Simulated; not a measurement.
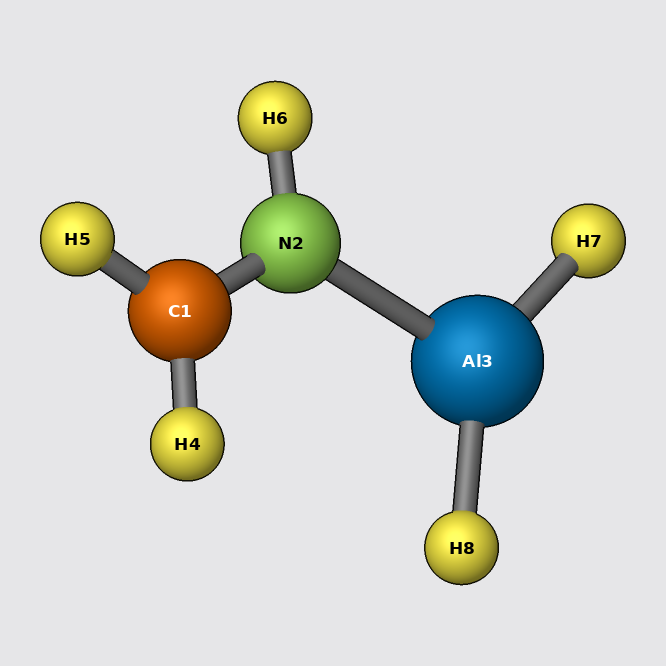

The questions are on Mulliken charges. Charge +1, singlet. The computed structure is the end point of a PBE0-D4/def2-TZVP optimisation. No frequency run is at hand to confirm it as a minimum. Level of theory: RKS PBE0-D4/def2-TZVP.

Give the Mulliken charges atom by atom.

| atom | value (e) |
| --- | --- |
| C1 | −0.01 |
| N2 | −0.22 |
| Al3 | 0.50 |
| H4 | 0.22 |
| H5 | 0.22 |
| H6 | 0.29 |
| H7 | 0.01 |
| H8 | −0.01 |

Mulliken values depend strongly on the basis set and can even reverse the polarity of a bond.

Run time: the PBE0-D4/def2-TZVP relaxation behind this (8 atoms in its input) took 13 s of wall time on 2 threads of Intel Xeon Platinum 8488C. The host was shared with other jobs. The program was a development build.
